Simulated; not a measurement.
**Offsets and T(E) for GeI2/MgI2**

Wanted: offsets, T(E) and decay with thickness for GeI2/MgI2. The lead is GeI2 1T layers and the layer set into it MgI2 1T layers, on a common net of side 4.25 Å (+0.0 % and +2.2 % against typed lattice constants near PBE's). Layer spacings come from each crystal relaxed along the normal on that net, and the joins take the mean spacing. The first steps treat the bulk crystals alone.

Main program and level: unnamed code; PBE+D3(BJ) DFT, plane waves, PAW files, in the first sound run; inputs show where later runs differ.

## Step 1: The structure

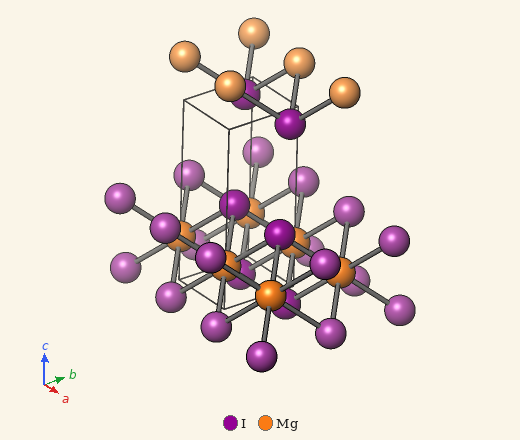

The starting structure, seen slightly off an axis (iodine purple, magnesium orange). 2×1×1 cells are drawn. Some periodic images of atoms are drawn too.

## Step 2: Relaxing along the normal, strain 0.0216, crystal MgI2 1T layers

The crystal is held to the common net and relaxed along the normal.

Contents of input.yaml:

```yaml
crystal:
  lattice:
    - [4.25, 0.0, 0.0]
    - [-2.125, 3.6806079661, 0.0]
    - [0.0, 0.0, 6.88]
  atoms:
    - { symbol: I, position: [0.3333333333, 0.6666666667, 0.0] }
    - { symbol: Mg, position: [0.0, 0.0, 0.2412790698] }
    - { symbol: I, position: [0.6666666667, 0.3333333333, 0.4825581395] }
kpoints:
  mp_grid: { grid: [6, 6, 4] }
scf:
  occupations: { method: fixed }
  max_iter: 120
hamiltonian:
  xc: pbe
  dispersion: d3bj
output: {}
relax:
  f_tol: 0.01
  max_steps: 40
  cell: { fix: [a, b, angles] }
```

Command:

```sh
$ dft run input.yaml --threads 4 --pin off --max-ram 10240MiB --backend cpu --events-out ev --progress --plain --runs-dir out
```

Numbers of over 12 decimals in the logs are rounded to 6 here.

The log of the run:

```text
Engine: dft, aarch64-unknown-linux-gnu
Pseudopotentials: kind: paw
Pseudopotential: I, paw, valence charge 17, recommended cutoff 420 eV (normal), I.paw
Pseudopotential: Mg, paw, valence charge 10, recommended cutoff 420 eV (normal), Mg.paw
Functional definition: PBE
  parameter kappa = 0.804
  parameter beta = 0.066725
  exchange = pbe_x(kappa = kappa, mu = beta*pi^2/3)
  correlation = pbe_c(beta = beta)
Crystal: 3 atoms, lattice volume = 107.621 Å³
Basis set: ecut = 420 eV, 2093 PW (Γ), exchange–correlation on 60×60×96 points (8 copies of the dense FFT grid, shifted against one another)
Bands: 27, of which v1, the nominal top of the filled ones, is band 22 counted from 1 (21 counted from 0)
Symmetry: 12 space group operations
Space group: P-3m1 (ITA 164), of the structure as read, at distance tolerance 4.8e-5 Å
k-points: 24 of 144
Non-local potential: I, projectors of the file, l = 0: 2, l = 1: 2, l = 2: 2, l = 3: 2
Non-local potential: Mg, projectors of the file, l = 0: 3, l = 1: 2, l = 2: 1
PAW form: soft (Blöchl's): semilocal exchange-correlation on the pseudo side does not see the compensation charge
PAW one-centre angular grid: I, 590 points (default); XC on 64 Gauss nodes
PAW one-centre angular grid: Mg, 110 points (default); XC on 64 Gauss nodes
Initial density: superposition of atomic densities (neutral atoms: chi_scale 0, normalization atom), corrected by the library's trained network
Initial wavefunctions: pseudopotential atomic-orbital guess
Functional: x = pbe(κ = 0.804, μ = 0.219515), c = pbe(β = 0.066725)
SCF iter   1: F=—  HF=-16953.672700 eV  |F-HF|=—  |Δ(HF+E_count)|=         —  Δρ=6.55e-4  dr2=2.33e-4  ethr=1.77e-3  ⟨swp⟩=5.1  Hψ=2482  notcnv=0  defer=67
preconditioner: auto → Resta (q_TF=auto, 2.350 Å⁻¹)  ε∞=3.0  [insulator: Δε(μ)=3.391 eV  Ē_g=10.046 eV  n_scr=22 (ndim 8)  ℏωp=14.3 eV  f_vac=0.109  ε∞_Penn≈3.0]
SCF iter   2: F=—  HF=-16953.672061 eV  |F-HF|=—  |Δ(HF+E_count)|=   6.39e-4  Δρ=4.55e-4  dr2=3.46e-4  ethr=5.29e-7  ⟨swp⟩=3.0  Hψ=1568  notcnv=0  defer=72
SCF iter   3: F=—  HF=-16953.672064 eV  |F-HF|=—  |Δ(HF+E_count)|=   3.12e-6  Δρ=2.52e-4  dr2=7.76e-5  ethr=5.29e-7  ⟨swp⟩=2.5  Hψ=1016  notcnv=0  defer=70
SCF iter   4: F=—  HF=-16953.672123 eV  |F-HF|=—  |Δ(HF+E_count)|=   5.84e-5  Δρ=7.54e-5  dr2=1.04e-5  ethr=1.76e-7  ⟨swp⟩=3.0  Hψ=1302  notcnv=0  defer=46
automatic band count: iteration 4 solves 26 bands in place of 27: the levels show a gap, and the empty bands left out lie too high to hold charge; the band table lists the bands solved (type scf.n_extra_bands for more)
SCF iter   5: F=—  HF=-16953.672121 eV  |F-HF|=—  |Δ(HF+E_count)|=   1.66e-6  Δρ=3.39e-5  dr2=2.56e-6  ethr=2.36e-8  ⟨swp⟩=3.0  Hψ=1173  notcnv=0  defer=46
SCF iter   6: F=—  HF=-16953.672121 eV  |F-HF|=—  |Δ(HF+E_count)|=   2.58e-7  Δρ=8.20e-6  dr2=1.22e-7  ethr=5.81e-9  ⟨swp⟩=3.0  Hψ=1187  notcnv=0  defer=46
SCF iter   7: F=-16953.672121 eV  HF=-16953.672121 eV  |F-HF|=2.21e-9  |Δ(HF+E_count)|=   3.83e-8  Δρ=1.99e-6  dr2=8.50e-9  ethr=2.27e-10  ⟨swp⟩=5.0  Hψ=2069  notcnv=0
SCF 1 converged in 7 iterations: F = -16953.672121 eV  dr2 = 8.50e-9
  greatest PAW one-centre occupation: 1.000 electrons in one spin orbital (limit 2), on the Mg atom at site 1 (counted from 0), in its partial waves of l = 0
relax step   1: F+E_penalty+E_count = -16953.67212088 eV  Δ(F+E_penalty+E_count) = +0.000e0 eV  max|allowed force component| = 9.447e-2 eV/Å  Δτ_max = 0.0000 Å  P = -1.491 GPa  Ω = 107.621 Å³  fix = [a, b, alpha, beta, gamma]  reactions: a -1.838, b -1.838 GPa  (7 SCF iters, dr2 threshold 1.00e-7 eV, accepted)
Crystal: 3 atoms, lattice volume = 106.536 Å³
Basis set: ecut = 420 eV, 2069 PW (Γ), exchange–correlation on 60×60×96 points (8 copies of the dense FFT grid, shifted against one another)
Initial density: handed on by an earlier stage of this run
Initial wavefunctions: those handed on with the density
iter 1 solved again at ethr=1.65e-6 eV; its pass at ethr=3.10e-3 eV (dr2=7.24e-4 eV) is discarded
SCF iter   1: F=—  HF=-16953.675795 eV  |F-HF|=—  |Δ(HF+E_count)|=         —  Δρ=8.46e-4  dr2=7.38e-4  ethr=1.65e-6  ⟨swp⟩=2.2  Hψ=3666  notcnv=0  defer=47
automatic band count: iteration 1 solves 26 bands in place of 27: the levels show a gap, and the empty bands left out lie too high to hold charge; the band table lists the bands solved (type scf.n_extra_bands for more)
preconditioner: auto → Resta (q_TF=auto, 2.354 Å⁻¹)  ε∞=3.2  [insulator: Δε(μ)=3.361 eV  Ē_g=9.783 eV  n_scr=22 (ndim 8)  ℏωp=14.4 eV  f_vac=0.112  ε∞_Penn≈3.2]
SCF iter   2: F=—  HF=-16953.675630 eV  |F-HF|=—  |Δ(HF+E_count)|=   1.65e-4  Δρ=4.53e-4  dr2=2.32e-4  ethr=1.65e-6  ⟨swp⟩=2.0  Hψ=690  notcnv=0  defer=46
SCF iter   3: F=—  HF=-16953.675580 eV  |F-HF|=—  |Δ(HF+E_count)|=   5.04e-5  Δρ=6.62e-5  dr2=7.98e-6  ethr=5.26e-7  ⟨swp⟩=2.0  Hψ=848  notcnv=0  defer=46
SCF iter   4: F=—  HF=-16953.675581 eV  |F-HF|=—  |Δ(HF+E_count)|=   1.34e-6  Δρ=2.47e-5  dr2=8.27e-7  ethr=1.81e-8  ⟨swp⟩=2.1  Hψ=901  notcnv=0  defer=46
SCF iter   5: F=-16953.675581 eV  HF=-16953.675581 eV  |F-HF|=1.44e-8  |Δ(HF+E_count)|=   4.71e-7  Δρ=6.09e-6  dr2=3.69e-8  ethr=6.82e-10  ⟨swp⟩=5.1  Hψ=2375  notcnv=0
SCF 2 converged in 5 iterations: F = -16953.675581 eV  dr2 = 3.69e-8
relax step   2: F+E_penalty+E_count = -16953.67558133 eV  Δ(F+E_penalty+E_count) = -3.460e-3 eV  max|allowed force component| = 6.219e-2 eV/Å  Δτ_max = 0.0168 Å  P = -1.014 GPa  Ω = 106.536 Å³  energy of the carried Pulay correction = +8.629e-5 eV  fix = [a, b, alpha, beta, gamma]  reactions: a -1.507, b -1.507 GPa  (5 SCF iters, dr2 threshold 3.00e-7 eV, accepted)
Crystal: 3 atoms, lattice volume = 105.521 Å³
Basis set: ecut = 420 eV, 2045 PW (Γ), exchange–correlation on 60×60×96 points (8 copies of the dense FFT grid, shifted against one another)
iter 1 solved again at ethr=2.70e-6 eV; its pass at ethr=3.10e-3 eV (dr2=1.19e-3 eV) is discarded
SCF iter   1: F=—  HF=-16953.677851 eV  |F-HF|=—  |Δ(HF+E_count)|=         —  Δρ=8.67e-4  dr2=1.21e-3  ethr=2.70e-6  ⟨swp⟩=2.0  Hψ=3573  notcnv=0  defer=46
automatic band count: iteration 1 solves 26 bands in place of 27: the levels show a gap, and the empty bands left out lie too high to hold charge; the band table lists the bands solved (type scf.n_extra_bands for more)
preconditioner: auto → Resta (q_TF=auto, 2.358 Å⁻¹)  ε∞=3.2  [insulator: Δε(μ)=3.309 eV  Ē_g=9.779 eV  n_scr=22 (ndim 8)  ℏωp=14.5 eV  f_vac=0.099  ε∞_Penn≈3.2]
SCF iter   2: F=—  HF=-16953.677593 eV  |F-HF|=—  |Δ(HF+E_count)|=   2.58e-4  Δρ=4.61e-4  dr2=1.26e-4  ethr=2.70e-6  ⟨swp⟩=2.0  Hψ=791  notcnv=0  defer=46
SCF iter   3: F=—  HF=-16953.677580 eV  |F-HF|=—  |Δ(HF+E_count)|=   1.30e-5  Δρ=1.41e-4  dr2=1.30e-5  ethr=2.87e-7  ⟨swp⟩=2.0  Hψ=747  notcnv=0  defer=41
SCF iter   4: F=—  HF=-16953.677584 eV  |F-HF|=—  |Δ(HF+E_count)|=   3.58e-6  Δρ=2.48e-5  dr2=8.96e-7  ethr=2.96e-8  ⟨swp⟩=2.0  Hψ=802  notcnv=0  defer=41
SCF iter   5: F=-16953.677584 eV  HF=-16953.677584 eV  |F-HF|=1.29e-7  |Δ(HF+E_count)|=   5.74e-7  Δρ=7.92e-6  dr2=8.45e-8  ethr=5.49e-10  ⟨swp⟩=5.0  Hψ=2079  notcnv=0
SCF 3 converged in 5 iterations: F = -16953.677584 eV  dr2 = 8.45e-8
relax step   3: F+E_penalty+E_count = -16953.67758443 eV  Δ(F+E_penalty+E_count) = -2.003e-3 eV  max|allowed force component| = 1.410e-2 eV/Å  Δτ_max = 0.0216 Å  P = -1.064 GPa  Ω = 105.521 Å³  energy of the carried Pulay correction = +1.679e-4 eV  fix = [a, b, alpha, beta, gamma]  reactions: a -1.567, b -1.567 GPa  (5 SCF iters, dr2 threshold 2.42e-7 eV, accepted)
[...]
relax step   4: F+E_penalty+E_count = -16953.67789785 eV  Δ(F+E_penalty+E_count) = -3.134e-4 eV  max|allowed force component| = 1.129e-3 eV/Å  Δτ_max = 0.0115 Å  P = -1.039 GPa  Ω = 104.801 Å³  energy of the carried Pulay correction = +2.261e-4 eV  fix = [a, b, alpha, beta, gamma]  reactions: a -1.566, b -1.566 GPa  (6 SCF iters, dr2 threshold 1.24e-8 eV, accepted)
Basis set: ecut = 420 eV, 2033 PW (Γ), exchange–correlation on 60×60×90 points (8 copies of the dense FFT grid, shifted against one another)
Initial wavefunctions: pseudopotential atomic-orbital guess (no wavefunctions were taken with the density)
iter 1 solved again at ethr=5.24e-7 eV; its pass at ethr=3.10e-3 eV (dr2=2.30e-4 eV) is discarded
SCF iter   1: F=—  HF=-16953.677653 eV  |F-HF|=—  |Δ(HF+E_count)|=         —  Δρ=1.83e-5  dr2=6.18e-8  ethr=5.24e-7  ⟨swp⟩=3.1  Hψ=4069  notcnv=0  defer=72
eigensolver tolerance schedule: the retry pair's looser diagonalisation over-reported the residual by 3728.45 of it (diagonalisation noise at 1.70 of the residual, at the tolerance the schedule requests for it); recorded, not acted on — ethr = c·dr2/N_el stays at c = 1.0e-1
preconditioner: auto → Resta (q_TF=auto, 2.361 Å⁻¹)  ε∞=3.1  [insulator: Δε(μ)=3.290 eV  Ē_g=10.121 eV  n_scr=22 (ndim 8)  ℏωp=14.5 eV  f_vac=0.095  ε∞_Penn≈3.1]
SCF iter   2: F=—  HF=-16953.677657 eV  |F-HF|=—  |Δ(HF+E_count)|=   4.41e-6  Δρ=9.26e-6  dr2=1.81e-8  ethr=1.40e-10  ⟨swp⟩=2.8  Hψ=1314  notcnv=0  defer=68
SCF iter   3: F=—  HF=-16953.677657 eV  |F-HF|=—  |Δ(HF+E_count)|=   2.43e-8  Δρ=1.42e-6  dr2=7.36e-10  ethr=4.11e-11  ⟨swp⟩=2.0  Hψ=936  notcnv=0  defer=68
SCF iter   4: F=—  HF=-16953.677657 eV  |F-HF|=—  |Δ(HF+E_count)|=   1.01e-9  Δρ=3.15e-7  dr2=8.31e-11  ethr=1.67e-12  ⟨swp⟩=2.0  Hψ=813  notcnv=0  defer=68
SCF iter   5: F=-16953.677657 eV  HF=-16953.677657 eV  |F-HF|=2.18e-11  |Δ(HF+E_count)|=  1.53e-10  Δρ=7.70e-8  dr2=1.10e-11  ethr=1.00e-12  ⟨swp⟩=6.6  Hψ=2730  notcnv=0
SCF 5 converged in 5 iterations: F = -16953.677657 eV  dr2 = 1.10e-11
relax step   5: F+E_penalty+E_count = -16953.67765715 eV  Δ(F+E_penalty+E_count) = +2.407e-4 eV  max|allowed force component| = 1.154e-3 eV/Å  Δτ_max = 0.0000 Å  P = -1.039 GPa  Ω = 104.801 Å³  fix = [a, b, alpha, beta, gamma]  reactions: a -1.565, b -1.565 GPa  stress off target by 1.33e-2 GPa on what of the cell is left free  SCF on the basis re-selected at this cell (its energy is not comparable with the rows above)  (5 SCF iters)
basis re-selected at this cell: Δ(F+E_penalty+E_count) = +2.407e-4 eV, ΔP = +0.001 GPa vs the last step (what re-selecting the basis moved, of the pressure what is left beyond the Pulay correction that the steps carried, after the strain that the cell walked since its last selection, with what the two solves' SCF thresholds leave and, on support functions, any second-order correction that the steps lacked; it is no measure of the basis error at this ecutwfc). The dense FFT grid was sized anew with the basis: this SCF ran on 30×30×45 points, the steps before it on 30×30×48, so part of this shift can come from that change (see relax.cell in the input reference). [rest of the remark cut]
SCF converged after 5 iterations
Free energy (F): -16953.677657 eV
Harris-Foulkes:  -16953.677657 eV  (|F-HF|=2.18e-11)
Internal energy: -16953.677657 eV  (E = F + TS)
E sigma→0 (E₀):  -16953.677657 eV
Fermi energy:    4.867709 eV
--- Per-component energies (eV) ---
  E_band       = -1133.804679
  E_kinetic    = 453.419474
  E_local      = -5831.276247  (includes V_loc(G=0)·N_el)
  E_nonlocal   = -85.680919
  E_hartree    = 2744.034946
  E_xc         = -284.969675
  E_vxc        = -294.423573  (∫ρ·V_xc dr)
  E_paw        = -9926.352936  (= ΣΔE_a)
  E_vpaw       = -863.913241  (= ΣTr[D̂ρ^β])
  E_aug_tail   = -0.000018  (compensation charges beyond the density's cutoff)
  E_ewald      = -4021.947382
  E_disp       = -0.904901  (pairwise vdW)
  E_smearing   = -0.000000  (= −TS)
  E_closure    = -0.000000  (closes the sum)
  Σ components = -16953.677657   (vs F -16953.677657, Δ=0.00e0)
--- Forces (eV/Å), atoms counted from 1 ---
  atom   1  I      0.00000000     0.00000000     0.00115396
  atom   2  Mg    -0.00000000    -0.00000000     0.00000000
  atom   3  I     -0.00000000    -0.00000000    -0.00115396
  max |Σ_I F_I| component: 1.33e-31 eV/Å
--- Stress (GPa, compression-positive) ---
       -1.564783       0.000000      -0.000000
        0.000000      -1.564783      -0.000000
       -0.000000      -0.000000       0.013307
  P = ⅓ Tr σ = -1.0388 GPa (-10.388 kbar)
--- Relaxed structure (4 steps of the walk, 4 accepted, 1 SCFs on fresh bases) ---
  F+E_penalty+E_count = -16953.67765715 eV   max|allowed force component| = 1.154e-3 eV/Å   (the final SCF, on the basis selected at the relaxed cell)
  cell:  # Å, volume = 104.8013 Å³
    - [4.250000, 0, 0]
    - [-2.125000, 3.680608, 0]
    - [0, 0, 6.699746]
  atoms:
    - { symbol: I, position: [0.333333, 0.666667, -0.00238347] }
    - { symbol: Mg, position: [0, 0, 0.241279] }
    - { symbol: I, position: [0.666667, 0.333333, 0.484942] }
```

Wall time 5 s (4 threads of Arm Neoverse V1, shared host); peak memory 0.43 GiB.

The steps of the relaxation:

```csv
step,energy less that of the first step (eV),largest force component (eV/Å),pressure (GPa),volume (Å³)
1,0.0000,0.0945,-1.49,107.62
2,-0.0035,0.0622,-1.01,106.54
3,-0.0055,0.0141,-1.06,105.52
4,-0.0058,0.0011,-1.04,104.80
5*,-0.0055,0.0012,-1.04,104.80
```

Relaxation steps marked * repeat the geometry before them on a plane-wave basis chosen anew for their cell, so energy and pressure can jump there.

The run keeps the 12 symmetry operations that it works with, so distortions that break them were not tested.

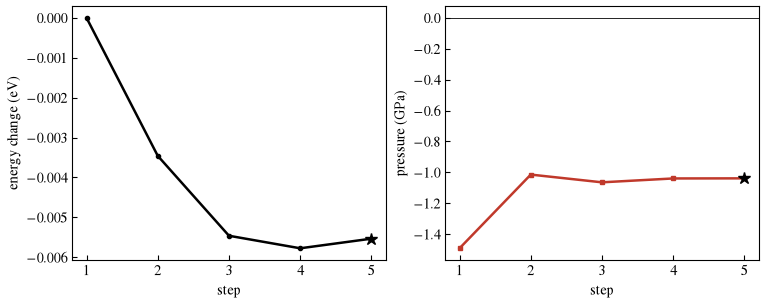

Energy and pressure along the relaxation. Stars mark steps on a basis chosen anew.

```csv
"conventional cell, symmetrised",before,after,change
a (Å),4.250,4.250,+0.0 %
b (Å),4.250,4.250,+0.0 %
c (Å),6.880,6.700,-2.6 %
volume (Å³/atom),35.87,34.93,-2.6 %
```

The atoms that moved most (Å, as changes of fractional coordinates times the final cell):

```csv
atom,dx,dy,dz,length
I1,0.000,0.000,-0.016,0.016
I3,0.000,0.000,0.016,0.016
```

The relaxed structure:

```cif
data_structure
_symmetry_space_group_name_H-M 'P 1'
_symmetry_Int_Tables_number 1
_cell_length_a 4.2500
_cell_length_b 4.2500
_cell_length_c 6.6997
_cell_angle_alpha 90.000
_cell_angle_beta 90.000
_cell_angle_gamma 120.000
_cell_volume 104.80
loop_
_atom_site_label
_atom_site_type_symbol
_atom_site_fract_x
_atom_site_fract_y
_atom_site_fract_z
_atom_site_occupancy
I1 I 0.33333 0.66667 0.99762 1
Mg2 Mg 0.00000 0.00000 0.24128 1
I3 I 0.66667 0.33333 0.48494 1
```

This step gave:

- free energy: -16953.6777 eV
- Fermi energy: 4.868 eV
- pressure: -1.039 GPa

The relaxation ends with a largest force component of 0.0012 eV/Å.

## Step 3: The bulk crystal and its band edges, strain 0.0216, crystal MgI2 1T layers

This step: PBE DFT, plane waves, PAW files.

The band edges of this cell are searched, off the mesh as well.

Contents of input.yaml:

```yaml
crystal:
  lattice:
    - [4.25, 0.0, 0.0]
    - [-2.125, 3.6806079661, 0.0]
    - [0.0, 0.0, 6.6997456757]
  atoms:
    - { symbol: I, position: [0.3333333333, 0.6666666667, -0.002383474] }
    - { symbol: Mg, position: [0.0, 0.0, 0.2412790698] }
    - { symbol: I, position: [0.6666666667, 0.3333333333, 0.4849416136] }
kpoints:
  mp_grid: { grid: [8, 8, 4] }
  band_path: { path: [VBM, CBM], npoints: 24 }
scf:
  occupations: { method: fixed }
  max_iter: 120
hamiltonian:
  xc: pbe
output:
  eigenvalues: true
checkpoint:
  write: MgI2.run
  compress: false
  write_wavefunctions: false
```

The log of the run:

```text
[...]
Crystal: 3 atoms, lattice volume = 104.801 Å³
Basis set: ecut = 420 eV, 2033 PW (Γ)
Bands: 27, of which v1, the nominal top of the filled ones, is band 22 counted from 1 (21 counted from 0)
Symmetry: 12 space group operations
[...]
k-points: 35 of 256
[...]
SCF iter   1: F=—  HF=-16952.773956 eV  |F-HF|=—  |Δ(HF+E_count)|=         —  Δρ=6.83e-4  dr2=3.57e-4  ethr=1.77e-3  ⟨swp⟩=5.1  Hψ=3623  notcnv=0  defer=94
[...]
SCF iter   6: F=-16952.773441 eV  HF=-16952.773441 eV  |F-HF|=5.96e-8  |Δ(HF+E_count)|=   1.03e-7  Δρ=7.61e-6  dr2=9.58e-8  ethr=2.27e-10  ⟨swp⟩=9.9  Hψ=5374  notcnv=0
SCF 1 converged in 6 iterations: F = -16952.773441 eV  dr2 = 9.58e-8
[...]
NSCF: frozen V_eff on 34 k-points
[...]
SCF converged after 6 iterations
Free energy (F): -16952.773441 eV
[...]
Internal energy: -16952.773441 eV  (E = F + TS)
E sigma→0 (E₀):  -16952.773441 eV
Fermi energy:    4.867256 eV
[...]
--- Band table (eV; the first three rows and the last of 35) ---
  k-point 0: bands = [... 18 lower, 4.0756, 4.4929, 4.4929, 4.8673, 8.1739, 9.2806, 11.1974, 11.1974, ... 1 higher]
  k-point 1: bands = [... 18 lower, 4.1237, 4.1784, 4.4431, 4.4431, 8.6733, 9.3414, 11.0753, 11.0753, ... 1 higher]
  k-point 2: bands = [... 18 lower, 4.1966, 4.1966, 4.3686, 4.3686, 9.1006, 9.3927, 10.9748, 10.9748, ... 1 higher]
  k-point 34: bands = [... 18 lower, 2.2056, 2.7430, 4.2240, 4.2765, 9.3160, 10.5989, 10.7406, 12.1751, ... 1 higher]
```

It took 6.2 s on 4 threads; peak memory 0.4 GiB; 21 s of CPU time.

The column dr2 measures how far the density is from self-consistency, as an energy; F and HF (Harris–Foulkes) agree once it is small.

This step gave:

| Property | Result |
| --- | --- |
| free energy | -16952.7734 eV |
| Fermi energy | 4.867 eV |
| gap on the k-mesh | 3.291 eV |
| gap on path | 3.258 eV, by band count; negative where bands overlap |
| edge places on path | 0, 0.8321 1/A along the path |

Electronic bands along the path, in eV, zero at the Fermi level (highest filled level under fixed occupations); v1 is the highest filled band, c1 the lowest empty one:

```csv
point,v4,v3,v2,v1,c1,c2,c3,c4
VBM,-0.79,-0.37,-0.37,0.00,3.31,4.41,6.33,6.33
CBM,-1.54,-1.54,-0.82,-0.81,3.26,5.02,6.04,6.60
```

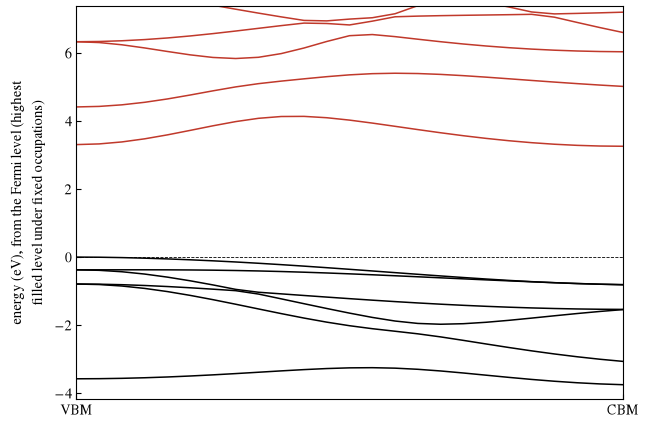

Electronic bands along the path; lines of filled and empty bands in two colours.

The searched edges give 3.26 eV, under the 3.29 eV of the mesh, which misses an edge.

(Part 1 of 4 ends here.)

[Logs are printed without paths, hosts, clocks, repeated set-up lines and the standing remarks that a program may print on its own settings, such as how far it seeks lower states.]

[Hosts, paths, dates, database ids (printed as entryN), source tags and the programs' standing remarks are cut or masked in the printed files.]
